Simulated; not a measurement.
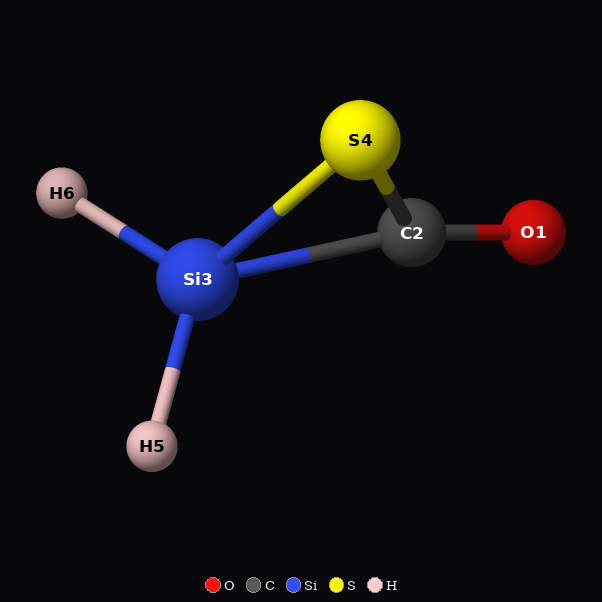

Atoms carry their numbers in the input. The computed structure is the end point of a PBE0-D4/def2-TZVP optimisation. No frequency run is at hand to confirm it as a minimum.

Give the bond lengths.

| bond | length (Å) |
| --- | --- |
| O1–C2 | 1.180 |
| C2–Si3 | 1.841 |
| C2–S4 | 1.856 |
| Si3–S4 | 2.124 |
| Si3–H5 | 1.480 |
| Si3–H6 | 1.480 |

Time and hardware: the PBE0-D4/def2-TZVP run behind this (6 atoms in its input) took 21 s on 2 threads of AMD EPYC 7R43. The host was shared with other jobs. The program was a development build.
